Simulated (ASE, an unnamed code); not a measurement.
# Twisted Zr2CO2 MXene bilayer, 21.79° (70 atoms): cost and accuracy of settings

One fixed geometry of twisted Zr2CO2 MXene bilayer, 21.79° (70 atoms) is solved on a ladder of settings. A setting counts as converged where the r.m.s. difference of forces stays under 1 % of the r.m.s. force.

Calculated with the unnamed code; Kohn-Sham DFT, PBE+D4, PAW (set soft_2), plane waves.

### Step 1. Set-up

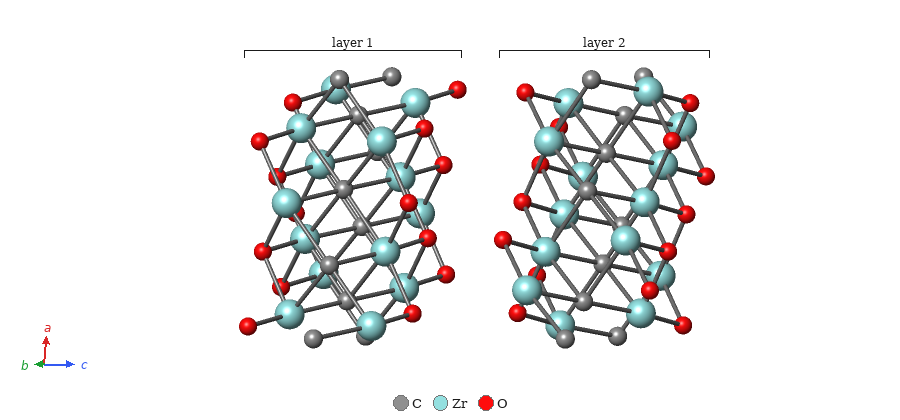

The cell as given, from the side, with the c axis across the page (carbon grey, zirconium light teal, oxygen red). Some periodic images of atoms are drawn too.

The cell holds 70 atoms: 14 C, 28 Zr and 28 O. Cell: a = 8.757 Å, b = 8.757 Å, c = 28.110 Å, α = 90.0°, β = 90.0°, γ = 120.0°. It derives from Zr2CO2 (Zr2CO2 MXene). Zr2CO2 MXene (a = 3.31 Å) under Zr2CO2 MXene (a = 3.31 Å), bilayer, commensurate cell of 7 unit cells a layer, twist 21.79 deg; facing planes 2.91 Å apart; 16 Å of vacuum; layers as built, displaced by a Gaussian of 0.01 Å. Regions: layer 1, 35 atoms (7 C, 14 Zr and 14 O); layer 2, 35 atoms (7 C, 14 Zr and 14 O). Vacuum lies along c.

Before any run, some limits are plain. Sampling is at Γ alone, for a cell whose shortest periodic width is 8 Å.

### Step 2. Plane-wave single point

The first run fixes the reference, at a cutoff of 420 eV.

input.yaml reads:

```yaml
crystal:
  lattice:
    - [8.7574, 0.0, 0.0]
    - [-4.3787, 7.58413, 0.0]
    - [0.0, 0.0, 28.11]
  atoms:
    - { symbol: C, position: [0.00058, 0.99973, 0.36604] }
    - { symbol: Zr, position: [0.18937, 0.2383, 0.41504] }
    - { symbol: Zr, position: [0.24002, 0.04592, 0.31734] }
    - { symbol: O, position: [0.23888, 0.04798, 0.44757] }
    - { symbol: O, position: [0.19183, 0.23971, 0.28417] }
    - { symbol: C, position: [0.14125, 0.42821, 0.3662] }
    - { symbol: Zr, position: [0.33347, 0.66717, 0.41481] }
    - { symbol: Zr, position: [0.38013, 0.47502, 0.31751] }
    - { symbol: O, position: [0.38352, 0.47668, 0.44787] }
    - { symbol: O, position: [0.33265, 0.66578, 0.28461] }
    - { symbol: C, position: [0.2827, 0.85573, 0.36726] }
    - { symbol: Zr, position: [0.47498, 0.0957, 0.41589] }
    - { symbol: Zr, position: [0.52275, 0.90351, 0.31786] }
    - { symbol: O, position: [0.52374, 0.90501, 0.44757] }
    - { symbol: O, position: [0.47485, 0.09439, 0.28392] }
    - { symbol: C, position: [0.42608, 0.28384, 0.3661] }
    - { symbol: Zr, position: [0.61928, 0.52378, 0.41513] }
    - { symbol: Zr, position: [0.66602, 0.33226, 0.31759] }
    - { symbol: O, position: [0.66417, 0.33164, 0.4487] }
    - { symbol: O, position: [0.61988, 0.52517, 0.28414] }
    - { symbol: C, position: [0.57386, 0.71632, 0.36661] }
    - { symbol: Zr, position: [0.76171, 0.95426, 0.41508] }
    - { symbol: Zr, position: [0.81001, 0.76272, 0.31746] }
    - { symbol: O, position: [0.80917, 0.76093, 0.44826] }
    - { symbol: O, position: [0.76061, 0.95125, 0.28527] }
    - { symbol: C, position: [0.7135, 0.14236, 0.36677] }
    - { symbol: Zr, position: [0.90399, 0.38004, 0.41483] }
    - { symbol: Zr, position: [0.95388, 0.18841, 0.31839] }
    - { symbol: O, position: [0.95306, 0.18976, 0.44785] }
    - { symbol: O, position: [0.90454, 0.37958, 0.28467] }
    - { symbol: C, position: [0.85797, 0.57198, 0.36627] }
    - { symbol: Zr, position: [0.04831, 0.8106, 0.41578] }
    - { symbol: Zr, position: [0.09074, 0.61765, 0.31712] }
    - { symbol: O, position: [0.09412, 0.61666, 0.44762] }
    - { symbol: O, position: [0.04581, 0.81047, 0.28486] }
    - { symbol: C, position: [0.14237, 0.71288, 0.63326] }
    - { symbol: Zr, position: [0.38049, 0.90301, 0.68186] }
    - { symbol: Zr, position: [0.33408, 0.66722, 0.58495] }
    - { symbol: O, position: [0.33558, 0.6666, 0.71506] }
    - { symbol: O, position: [0.38229, 0.90455, 0.5516] }
    - { symbol: C, position: [0.00153, 0.00033, 0.63365] }
    - { symbol: Zr, position: [0.237, 0.18874, 0.68317] }
    - { symbol: Zr, position: [0.18853, 0.94974, 0.5851] }
    - { symbol: O, position: [0.18847, 0.95221, 0.71564] }
    - { symbol: O, position: [0.23717, 0.18952, 0.55208] }
    - { symbol: C, position: [0.28532, 0.42954, 0.63399] }
    - { symbol: Zr, position: [0.52533, 0.61737, 0.68224] }
    - { symbol: Zr, position: [0.47508, 0.38279, 0.58508] }
    - { symbol: O, position: [0.47613, 0.3804, 0.71468] }
    - { symbol: O, position: [0.52587, 0.62055, 0.55251] }
    - { symbol: C, position: [0.57095, 0.85671, 0.63341] }
    - { symbol: Zr, position: [0.81064, 0.04585, 0.68228] }
    - { symbol: Zr, position: [0.76087, 0.81011, 0.58477] }
    - { symbol: O, position: [0.76405, 0.81116, 0.71534] }
    - { symbol: O, position: [0.80803, 0.04682, 0.55165] }
    - { symbol: C, position: [0.4284, 0.14158, 0.63391] }
    - { symbol: Zr, position: [0.66516, 0.3311, 0.68208] }
    - { symbol: Zr, position: [0.61763, 0.09538, 0.58501] }
    - { symbol: O, position: [0.61966, 0.09555, 0.71564] }
    - { symbol: O, position: [0.66633, 0.33217, 0.5516] }
    - { symbol: C, position: [0.71319, 0.57109, 0.63364] }
    - { symbol: Zr, position: [0.95347, 0.76522, 0.68244] }
    - { symbol: Zr, position: [0.90606, 0.52466, 0.58539] }
    - { symbol: O, position: [0.90666, 0.52544, 0.71486] }
    - { symbol: O, position: [0.94957, 0.76139, 0.55166] }
    - { symbol: C, position: [0.85583, 0.28417, 0.63329] }
    - { symbol: Zr, position: [0.09546, 0.47593, 0.68215] }
    - { symbol: Zr, position: [0.04608, 0.23714, 0.58468] }
    - { symbol: O, position: [0.04655, 0.23803, 0.71523] }
    - { symbol: O, position: [0.09544, 0.4756, 0.55133] }
kpoints:
  mp_grid: { grid: [1, 1, 1] }
hamiltonian:
  xc: pbe
  dispersion: d4
scf:
  occupations: { method: fixed }
output:
  forces: true
  populations: true
  dos:
    method: { smearing: { sigma: 0.15 } }
    de: 0.1
    projected:
      site_lists:
        C: [C]
        O: [O]
        Zr: [Zr]
        layer_1: [0, 1, 2, 3, 4, 5, 6, 7, 8, 9, 10, 11, 12, 13, 14, 15, 16, 17, 18, 19, 20, 21, 22, 23, 24, 25, 26, 27, 28, 29, 30, 31, 32, 33, 34]
        layer_2: [35, 36, 37, 38, 39, 40, 41, 42, 43, 44, 45, 46, 47, 48, 49, 50, 51, 52, 53, 54, 55, 56, 57, 58, 59, 60, 61, 62, 63, 64, 65, 66, 67, 68, 69]
  eigenvalues: true
  write_density: true
  write_potential: true
  volumetric_format: npy
```

Run with:

```sh
$ dft run input.yaml --threads 4 --pin off --max-ram 8192MiB --backend cpu --events-out ev --progress --plain --runs-dir out
```

Numbers of over 12 decimals in the logs are rounded to 6 here.

Log:

```text
Engine: dft, x86_64-unknown-linux-gnu
Pseudopotentials: kind: paw
Pseudopotential: C, paw, valence charge 4, recommended cutoff 420 eV (normal), C.paw
Pseudopotential: Zr, paw, valence charge 12, recommended cutoff 420 eV (normal), Zr.paw
Pseudopotential: O, paw, valence charge 6, recommended cutoff 420 eV (normal), O.paw
Functional definition: PBE
  parameter kappa = 0.804
  parameter beta = 0.066725
  exchange = pbe_x(kappa = kappa, mu = beta*pi^2/3)
  correlation = pbe_c(beta = beta)
Crystal: 70 atoms, lattice volume = 1866.989 Å³
Basis set: ecut = 420 eV, 36555 PW (Γ), exchange–correlation on 120×120×384 points (8 copies of the dense FFT grid, shifted against one another)
Bands: 350, of which v1, the nominal top of the filled ones, is band 280 counted from 1 (279 counted from 0)
Symmetry: 1 space group operations
Space group: P1 (ITA 1), of the structure as read, at distance tolerance 1.2e-4 Å
k-points: 1
Non-local potential: C, projectors of the file, l = 0: 2, l = 1: 2, l = 2: 1
Non-local potential: Zr, projectors of the file, l = 0: 3, l = 1: 2, l = 2: 2, l = 3: 2
Non-local potential: O, projectors of the file, l = 0: 2, l = 1: 2, l = 2: 1
PAW form: soft (Blöchl's): semilocal exchange-correlation on the pseudo side does not see the compensation charge
PAW one-centre angular grid: C, 110 points (default); XC on 64 Gauss nodes
PAW one-centre angular grid: Zr, 590 points (default); XC on 64 Gauss nodes
PAW one-centre angular grid: O, 110 points (default); XC on 64 Gauss nodes
Initial density: superposition of atomic densities (neutral atoms: chi_scale 0, normalization atom), corrected by the library's trained network
Initial wavefunctions: pseudopotential atomic-orbital guess
Functional: x = pbe(κ = 0.804, μ = 0.219515), c = pbe(β = 0.066725)
SCF iter   1: F=—  HF=-136646.704226 eV  |F-HF|=—  |Δ(HF+E_count)|=         —  Δρ=4.43e-3  dr2=5.14e-1  ethr=1.77e-3  ⟨swp⟩=5.0  Hψ=1350  notcnv=0  defer=54
preconditioner: auto → Resta (q_TF=auto, 2.232 Å⁻¹)  ε∞=3.8  [insulator: Δε(μ)=1.672 eV  Ē_g=9.488 eV  n_scr=336 (ndim 8)  ℏωp=15.8 eV  f_vac=0.491  ε∞_Penn≈3.8  vacuum switching on, ρ_ref=6.5e-3 e/Å³]
SCF iter   2: F=—  HF=-136646.614280 eV  |F-HF|=—  |Δ(HF+E_count)|=   8.99e-2  Δρ=1.86e-3  dr2=7.37e-2  ethr=9.18e-5  ⟨swp⟩=2.0  Hψ=546  notcnv=0  defer=67
SCF iter   3: F=—  HF=-136646.610180 eV  |F-HF|=—  |Δ(HF+E_count)|=   4.10e-3  Δρ=1.03e-3  dr2=2.01e-2  ethr=1.32e-5  ⟨swp⟩=3.0  Hψ=442  notcnv=0  defer=68
SCF iter   4: F=—  HF=-136646.614980 eV  |F-HF|=—  |Δ(HF+E_count)|=   4.80e-3  Δρ=9.30e-4  dr2=2.37e-2  ethr=3.59e-6  ⟨swp⟩=3.0  Hψ=472  notcnv=0  defer=68
SCF iter   5: F=—  HF=-136646.613717 eV  |F-HF|=—  |Δ(HF+E_count)|=   1.26e-3  Δρ=1.78e-4  dr2=6.97e-4  ethr=3.59e-6  ⟨swp⟩=2.0  Hψ=441  notcnv=0  defer=68
SCF iter   6: F=—  HF=-136646.613653 eV  |F-HF|=—  |Δ(HF+E_count)|=   6.34e-5  Δρ=7.28e-5  dr2=1.76e-4  ethr=1.25e-7  ⟨swp⟩=2.0  Hψ=466  notcnv=0  defer=52
SCF iter   7: F=—  HF=-136646.613645 eV  |F-HF|=—  |Δ(HF+E_count)|=   8.11e-6  Δρ=2.74e-5  dr2=1.95e-5  ethr=3.14e-8  ⟨swp⟩=2.0  Hψ=424  notcnv=0  defer=52
SCF iter   8: F=—  HF=-136646.616637 eV  |F-HF|=—  |Δ(HF+E_count)|=   2.99e-3  Δρ=8.97e-6  dr2=2.27e-6  ethr=3.49e-9  ⟨swp⟩=2.0  Hψ=518  notcnv=0  defer=52
SCF iter   9: F=—  HF=-136646.616637 eV  |F-HF|=—  |Δ(HF+E_count)|=   1.91e-8  Δρ=6.28e-6  dr2=1.04e-6  ethr=4.05e-10  ⟨swp⟩=2.0  Hψ=466  notcnv=0  defer=52
SCF iter  10: F=—  HF=-136646.616637 eV  |F-HF|=—  |Δ(HF+E_count)|=   1.36e-7  Δρ=2.34e-6  dr2=1.27e-7  ethr=1.86e-10  ⟨swp⟩=2.0  Hψ=466  notcnv=0  defer=52
SCF iter  11: F=-136646.616637 eV  HF=-136646.616637 eV  |F-HF|=3.96e-8  |Δ(HF+E_count)|=   3.93e-9  Δρ=1.33e-6  dr2=5.28e-8  ethr=1.79e-11  ⟨swp⟩=21.0  Hψ=3229  notcnv=0
SCF 1 converged in 11 iterations: F = -136646.616637 eV  dr2 = 5.28e-8
  greatest PAW one-centre occupation: 0.995 electrons in one spin orbital (limit 2), on the Zr atom at site 52 (counted from 0), in its partial waves of l = 0
WARN: The output density's exchange-correlation potential varies sharply where the density is thin. Do not read a vacuum level from v_tot or v_xc, or from such a field of the output density. On a cell that repeats whose density bears no net charge and no dipole along the vacuum's axis use v_es (v_loc + v_h of the components); [...]
SCF converged after 11 iterations
Free energy (F): -136646.616637 eV
Harris-Foulkes:  -136646.616637 eV  (|F-HF|=3.96e-8)
Internal energy: -136646.616637 eV  (E = F + TS)
E sigma→0 (E₀):  -136646.616637 eV
Fermi energy:    3.108109 eV
--- Per-component energies (eV) ---
  E_band       = -7590.808578
  E_kinetic    = 15515.928353
  E_local      = -519025.889825  (includes V_loc(G=0)·N_el)
  E_nonlocal   = 3856.402037
  E_hartree    = 252115.213829
  E_xc         = -7314.857975
  E_vxc        = -8879.234275  (∫ρ·V_xc dr)
  E_paw        = -88485.980476  (= ΣΔE_a)
  E_vpaw       = -3288.530899  (= ΣTr[D̂ρ^β])
  E_aug_tail   = 0.069249  (compensation charges beyond the density's cutoff)
  E_ewald      = 206704.579261
  E_disp       = -12.081090  (pairwise vdW)
  E_smearing   = -0.000000  (= −TS)
  E_closure    = -0.000000  (closes the sum)
  Σ components = -136646.616637   (vs F -136646.616637, Δ=0.00e0)
--- Forces (eV/Å), atoms counted from 1 ---
  atom   1  C     -0.07720161     0.10440771     0.18784373
  atom   2  Zr     0.18142234     0.12897599     0.39079750
  atom   3  Zr    -0.31242706     0.26613017    -0.31302218
  atom   4  O     -0.17560829    -0.02654132     0.32063106
  atom   5  O     -0.03465617    -0.15396690     0.14789630
  atom   6  C      0.15228852    -0.06545146     0.09482176
  atom   7  Zr    -0.03473805    -0.08601075     0.47404888
  atom   8  Zr     0.03524730     0.07462113    -0.60120159
  atom   9  O     -0.22958771    -0.08349255     0.01019628
  atom  10  O     -0.05399574     0.07710781     0.09760660
  atom  11  C      0.20817053     0.10823207    -0.38477068
  atom  12  Zr     0.18126180     0.01193362     0.21376722
  atom  13  Zr     0.06145773    -0.07348796    -0.50427287
  atom  14  O      0.02038350    -0.03003147     0.20052478
[...]
atom  69  O      0.08783032    -0.04215313     0.06181966
  atom  70  O     -0.00769829     0.00949671     0.23192621
  max |Σ_I F_I| component: 1.41e-4 eV/Å
--- Band table (eV) ---
  k-point 0: bands = ["-45.6954", "-45.6516", "-45.6341", "-45.6234", [... 334 levels ...], "7.4022", "7.4092", "7.4146", "7.4235", "7.4321", "7.4489", "7.4629", "7.5119", "7.5208", "7.5271", "7.5417", "7.5492"]
--- Löwdin populations: 70 sites ---
  site symbol       q [e]
     0      C      4.8981
     1     Zr     10.8414
     2     Zr     10.8332
[...]
69      O      6.6367
  spilling = 0.004007 (of n_electrons = 560.000000)
```

It took 14 s on 4 threads of Intel Xeon Platinum 8559C (Emerald Rapids), shared host; peak memory 2.2 GiB; 49 s of CPU time.

The program notes that the exchange-correlation potential is rough where the density is thin.

Read from the output:

- free energy: -136646.6166 eV
- free energy per atom: -1952.0945 eV/atom
- SCF cycles: 11
- r.m.s. force component: 0.246 eV/Å
- longest force: 0.9457 eV/Å
- Fermi energy: 3.108 eV
- gap (highest filled to lowest empty level): 1.52 eV
- potential in mid-vacuum, over the Fermi level: 5.561 eV
- potential 4.5 Å over the upper face: 5.527 eV
- potential 4.5 Å under the lower face: 5.595 eV
- spilling of the projection: 0.004007

The r.m.s. force component of 0.25 eV/Å sets the scale for the differences below.

### Step 3. Accuracy high

The program's preset is set to high. The cutoff stays at 420 eV, so this doesn't test the plane-wave basis.

input.yaml: that of step 2 with these lines changed.

```diff
@@ -18,3 +18,3 @@
   dos:
-    method: { smearing: { sigma: 0.15 } }
+    method: { smearing: { sigma: 0.1 } }
     de: 0.1
@@ -28,4 +28,2 @@
   eigenvalues: true
-  write_density: true
-  write_potential: true
-  volumetric_format: npy
+accuracy: high
```

Log:

```text
[...]
Crystal: 70 atoms, lattice volume = 1866.989 Å³
Basis set: ecut = 420 eV, 36555 PW (Γ), exchange–correlation on 144×144×432 points (8 copies of the dense FFT grid, shifted against one another)
Bands: 350, of which v1, the nominal top of the filled ones, is band 280 counted from 1 (279 counted from 0)
Symmetry: 1 space group operations
[...]
k-points: 1
[...]
SCF iter   1: F=—  HF=-136646.704030 eV  |F-HF|=—  |Δ(HF+E_count)|=         —  Δρ=4.43e-3  dr2=5.14e-1  ethr=1.77e-3  ⟨swp⟩=5.0  Hψ=1350  notcnv=0  defer=54
[...]
SCF iter  10: F=—  HF=-136646.616637 eV  |F-HF|=—  |Δ(HF+E_count)|=   1.42e-7  Δρ=2.35e-6  dr2=1.29e-7  ethr=1.88e-10  ⟨swp⟩=2.0  Hψ=466  notcnv=0  defer=52
SCF iter  11: F=-136646.616637 eV  HF=-136646.616637 eV  |F-HF|=3.73e-8  |Δ(HF+E_count)|=   4.60e-9  Δρ=1.30e-6  dr2=5.08e-8  ethr=1.79e-11  ⟨swp⟩=15.0  Hψ=1898  notcnv=0
SCF 1 converged in 11 iterations: F = -136646.616637 eV  dr2 = 5.08e-8
[...]
SCF converged after 11 iterations
Free energy (F): -136646.616637 eV
[...]
Internal energy: -136646.616637 eV  (E = F + TS)
E sigma→0 (E₀):  -136646.616637 eV
Fermi energy:    3.108109 eV
[...]
Σ components = -136646.616637   (vs F -136646.616637, Δ=0.00e0)
--- Forces (eV/Å), atoms counted from 1 ---
  atom   1  C     -0.07720120     0.10440750     0.18784447
  atom   2  Zr     0.18142224     0.12897622     0.39079620
  atom   3  Zr    -0.31242665     0.26613081    -0.31302268
  atom   4  O     -0.17560822    -0.02654193     0.32063096
[...]
atom  70  O     -0.00769818     0.00949636     0.23192664
  max |Σ_I F_I| component: 1.31e-4 eV/Å
--- Band table (eV) ---
[...]
--- Löwdin populations: 70 sites ---
  site symbol       q [e]
     0      C      4.8981
     1     Zr     10.8414
     2     Zr     10.8332
[...]
69      O      6.6367
  spilling = 0.004007 (of n_electrons = 560.000000)
```

Elapsed: 13 s, on 4 threads; peak memory 2.5 GiB.

Forces differ from the reference by 0.001 meV/Å r.m.s., 3.0e-4 % of their size. The change had no effect here: energy, forces and cycles are those of the reference.

### Step 4. Dispersion D3(BJ)

One dispersion term is swapped for another; the reference holds D4. Such a term doesn't depend on the density, so the levels stay.

This step: Kohn-Sham DFT, PBE+D3(BJ), PAW (set soft_2), plane waves (unnamed code).

input.yaml: that of step 3 with these lines changed.

```diff
@@ -11,3 +11,3 @@
   xc: pbe
-  dispersion: d4
+  dispersion: d3bj
 scf:
@@ -18,3 +18,3 @@
   dos:
-    method: { smearing: { sigma: 0.1 } }
+    method: { smearing: { sigma: 0.08 } }
     de: 0.1
@@ -28,2 +28 @@
   eigenvalues: true
-accuracy: high
```

Log:

```text
[...]
Crystal: 70 atoms, lattice volume = 1866.989 Å³
Basis set: ecut = 420 eV, 36555 PW (Γ), exchange–correlation on 120×120×384 points (8 copies of the dense FFT grid, shifted against one another)
Bands: 350, of which v1, the nominal top of the filled ones, is band 280 counted from 1 (279 counted from 0)
Symmetry: 1 space group operations
[...]
k-points: 1
[...]
SCF iter   1: F=—  HF=-136651.106218 eV  |F-HF|=—  |Δ(HF+E_count)|=         —  Δρ=4.43e-3  dr2=5.14e-1  ethr=1.77e-3  ⟨swp⟩=5.0  Hψ=1350  notcnv=0  defer=54
[...]
SCF iter  10: F=—  HF=-136651.018629 eV  |F-HF|=—  |Δ(HF+E_count)|=   1.36e-7  Δρ=2.34e-6  dr2=1.27e-7  ethr=1.86e-10  ⟨swp⟩=2.0  Hψ=466  notcnv=0  defer=52
SCF iter  11: F=-136651.018629 eV  HF=-136651.018629 eV  |F-HF|=4.02e-8  |Δ(HF+E_count)|=   3.99e-9  Δρ=1.33e-6  dr2=5.28e-8  ethr=1.79e-11  ⟨swp⟩=15.0  Hψ=1898  notcnv=0
SCF 1 converged in 11 iterations: F = -136651.018629 eV  dr2 = 5.28e-8
[...]
SCF converged after 11 iterations
Free energy (F): -136651.018629 eV
[...]
Internal energy: -136651.018629 eV  (E = F + TS)
E sigma→0 (E₀):  -136651.018629 eV
Fermi energy:    3.108109 eV
[...]
Σ components = -136651.018629   (vs F -136651.018629, Δ=0.00e0)
--- Forces (eV/Å), atoms counted from 1 ---
  atom   1  C     -0.07521214     0.10308753     0.18917715
  atom   2  Zr     0.18070224     0.13025296     0.37817446
  atom   3  Zr    -0.31189926     0.26684353    -0.24929769
  atom   4  O     -0.17698392    -0.02434374     0.37160124
[...]
atom  70  O     -0.00852606     0.01068209     0.18224928
  max |Σ_I F_I| component: 1.39e-4 eV/Å
--- Band table (eV) ---
[...]
--- Löwdin populations: 70 sites ---
  site symbol       q [e]
     0      C      4.8981
     1     Zr     10.8414
     2     Zr     10.8332
[...]
69      O      6.6367
  spilling = 0.004007 (of n_electrons = 560.000000)
```

Run time: 13 s. Hardware: 4 threads; peak memory 2.2 GiB; 47 s of CPU time.

Forces differ from the reference by 25 meV/Å r.m.s., 10 % of their size.

[end of part 1 of 3]

[Logs are printed without paths, hosts, clocks, repeated set-up lines and the standing remarks that a program may print on its own settings, such as how far it seeks lower states.]

[Hosts, paths, dates, database ids (printed as entryN), source tags and the programs' standing remarks are cut or masked in the printed files.]
